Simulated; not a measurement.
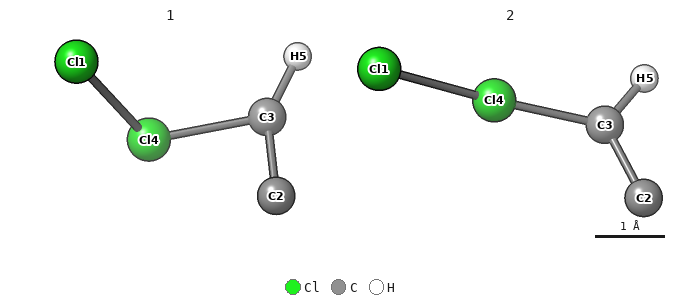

Two geometries of C2HCl2 (charge +1), drawn at one scale. One is the start of a relaxation, the other its converged end. The picture is a ball-and-stick view, seen at a tilt.

All numbers below come from RKS PBE-D4/def2-SVP. Set-up: force threshold 0.03 eV/Å; at most 250 steps.

Which geometry has the lower energy?

Structure 1 is the relaxed one. Over 12 accepted moves (14 points after the start) the energy falls by 1.837 eV. The largest force component goes from 3.1 to 0.0079 eV/Å. The line search rejected the trial steps at points 7, 10 of the run, counted from 0. The largest move after the best rigid fit is that of Cl4, 0.69 Å. By element the largest moves are Cl 0.69 Å, C 0.46 Å, H 0.36 Å. Among the contacts that change: C2–Cl4 2.593 → 2.137 Å, Cl1–Cl4 2.040 → 2.160 Å, C2–C3 1.290 → 1.355 Å, C3–Cl4 1.688 → 1.748 Å. Among the angles between lasting bonds that change: Cl1–Cl4–C3 160.8° → 112.8°, C2–C3–Cl4 120.5° → 86.0°, C2–C3–H5 119.3° → 150.8°. Among other motions, torsion angles change about C3–Cl4 by about 35°.

Run time: the run behind this (5 atoms in its input) took 14 s of wall time on 2 threads of Arm Neoverse V1. Command: `dft run in.yaml --threads 2 --pin off --events-out ev --progress --plain --max-ram 4352MiB`. The host was shared with other jobs. The program was a development build.
